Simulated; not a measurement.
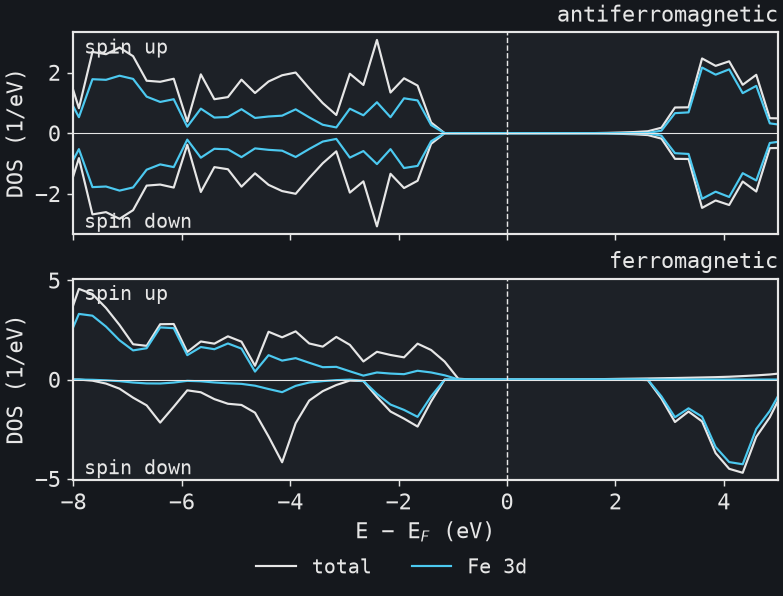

Spin-resolved densities of states of FeO, space group Fm-3m, 4 atoms in the cell, a structure borrowed from another compound, in two magnetic states on the same cell (spin down negative; each from its own Fermi level). DFT with r2SCAN, PAW plane waves, Ueff = 5.09 eV on Fe d, spin-polarised, 7×7×7 k mesh, Fermi-Dirac smearing of 0.012 eV.

Question: How does the magnetic order change the electronic structure?

Answer: Antiferromagnetic: net moment 0.0 μB, local moments 7.6 μB in all, gap 2.77 eV; ferromagnetic: net moment 8.0 μB, local moments 8.0 μB in all, gap 1.74 eV.

Question: Which of these states is lowest in energy?

Answer: The antiferromagnetic one; the ferromagnetic state lies 11 meV an atom higher. Other orders weren't compared here.

The structure was built from a prototype or by substitution, so it need not be a known phase.

Cost: of two timed runs behind this (inputs of 4 atoms), the shorter took 3.4 min of wall time and the longer 4.4 min, on one thread (processor not recorded). The program was a development build.
